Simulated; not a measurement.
# NdO: what the fields show

```
CELL_PARAMETERS angstrom
5.24151 0.00000 0.00000
0.00000 5.24151 0.00000
0.00000 0.00000 5.24151
ATOMIC_POSITIONS crystal
Nd 0.00000 0.00000 0.00000
Nd 0.50000 0.50000 0.00000
Nd 0.50000 0.00000 0.50000
Nd 0.00000 0.50000 0.50000
O 0.00000 0.00000 0.50000
O 0.50000 0.50000 0.50000
O 0.50000 0.00000 0.00000
O 0.00000 0.50000 0.00000
```

Space group Fm-3m; built by placing these elements on a known structure type; computed pressure about −13 GPa in this cell; the SCF solution may not be the lowest one; Hubbard U of 5.66 eV on Nd f only; site moments Nd: +3.1 μB (×4) in one cell of 8 atoms (parallel moments (a ferromagnetic arrangement) in this solution); spin-polarised.

These are results of DFT, PAW plane waves, r2SCAN+U, not measurements.

Core electrons are frozen (PAW), and the valence fields are smoothed inside the atomic spheres.

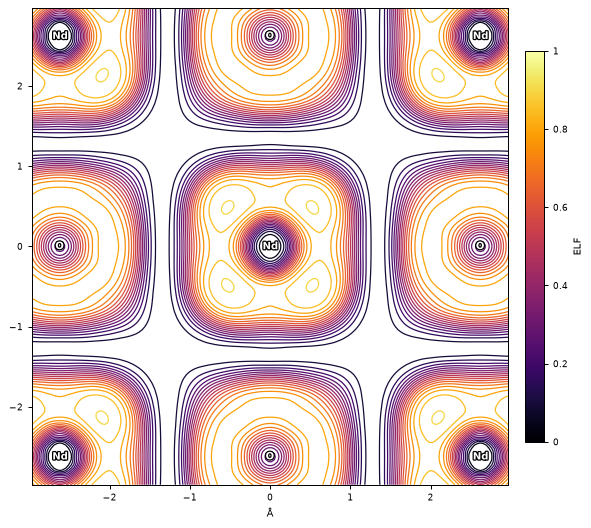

Figure 1. Electron localisation function on the (010) plane of the conventional cell.

**Describe what can be read from this map.**

The plane passes through Nd and O nuclei. Nd–O (2.62 Å): the ELF is about 0.10 at the midpoint (no shared electron pair shows on this line). The features right at Nd lie inside the PAW spheres, where the map follows smoothed inner orbitals and isn't to be read closely.

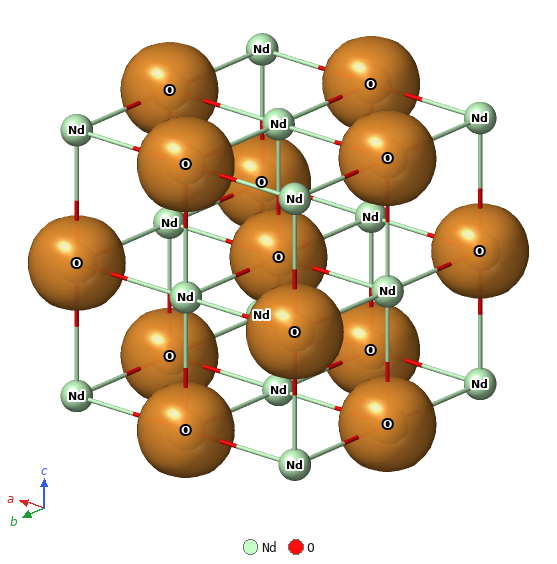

Figure 2. Isosurface of the electron localisation function at 0.7 (orange), seen at an oblique angle. Core shells are left out. Sticks mark near contacts.

**What do the ELF domains correspond to?**

The ELF exceeds this value in four regions wrapped around O (the valence shell of each), counted in one cell of 8 atoms. Any copies at cell faces, edges or corners count once.

**What Bader charges does the calculation give?**

Electrons move from Nd towards O. Bader charges: Nd +1.53 and O −1.53 e.

The run behind this (4 atoms in its input) took 76 s of wall time on one thread (processor not recorded). The program was a development build.
